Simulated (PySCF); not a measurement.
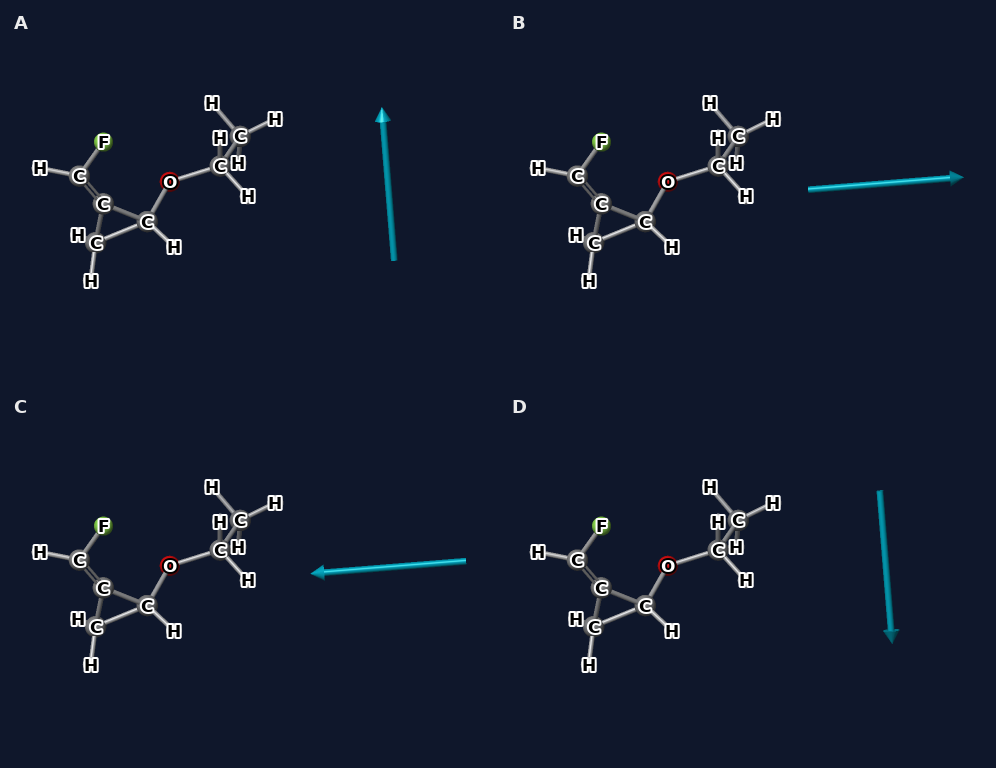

The same molecule four times, each with an arrow. Geometry: a frame of a GFN2-xTB molecular-dynamics simulation, not a minimum. Level of theory: PBE0/pcSseg-1, gas phase (PySCF 2.14.0).

### Which arrow points along the dipole moment, from the negative to the positive end?

D. The dipole moment is 1.70 D.

The PBE0/pcSseg-1 NMR shielding run behind this (17 atoms in its input) took 82 s of wall time on one thread (processor not recorded).
